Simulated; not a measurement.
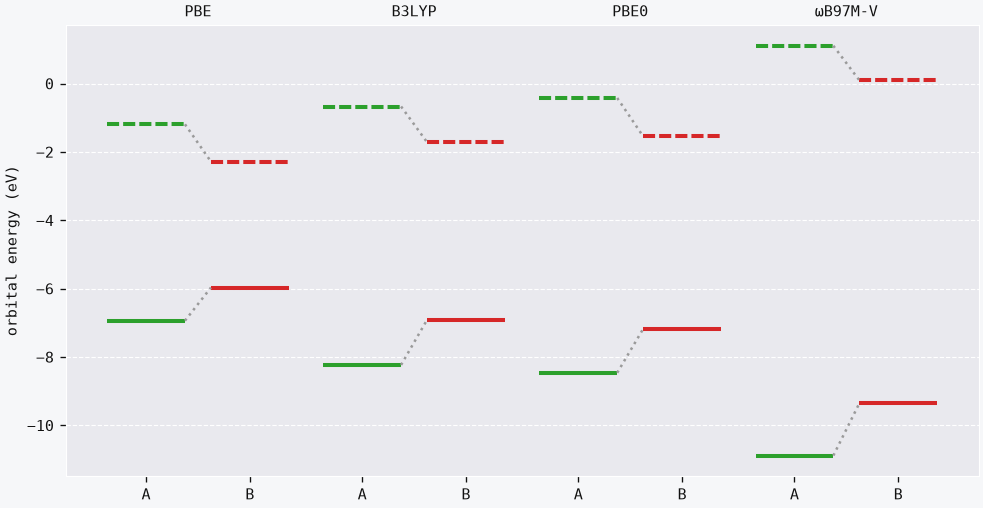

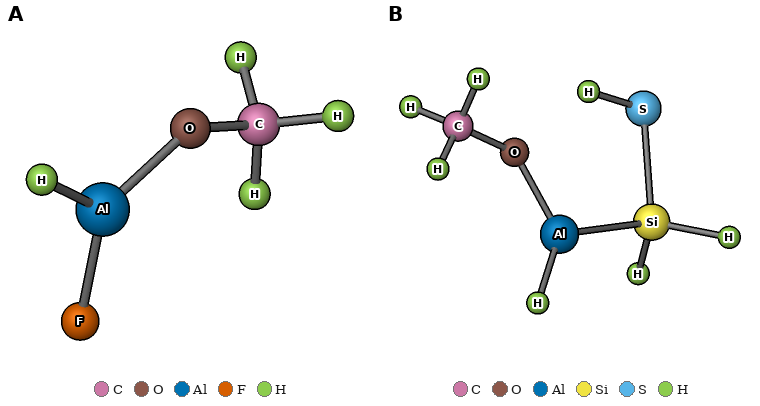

One change: A, CH₄AlFO (SMILES C[O][AlH][F]), becomes B, CH₇AlOSSi (SMILES C[O][AlH][SiH2]S). F on Al is replaced by SiH₃S (bound through Si). HOMO (solid) and LUMO (dashed) computed in def2-TZVPP at PBE0-D4/def2-TZVP geometries, both minima by their frequencies, gas phase. Empty levels above zero depend strongly on the basis.

What does the change do to HOMO and LUMO?

Answer. PBE: the HOMO rises by 0.97 eV, the LUMO falls by 1.09 eV, and the separation goes from 5.75 to 3.69 eV. B3LYP: the HOMO rises by 1.32 eV, the LUMO falls by 1.04 eV, and the separation goes from 7.56 to 5.20 eV. PBE0: the HOMO rises by 1.28 eV, the LUMO falls by 1.12 eV, and the separation goes from 8.04 to 5.64 eV. ωB97M-V: the HOMO rises by 1.53 eV, the LUMO falls by 1.01 eV, and the separation goes from 11.99 to 9.46 eV.

Do the functionals agree on the effect?

Answer. They agree on the direction for both levels; the HOMO shift lies between 0.97 and 1.53 eV and the LUMO shift between −1.12 and −1.01 eV, while the separations themselves differ by up to 6.2 eV between functionals.

Caveats: one conformer of each flexible molecule.
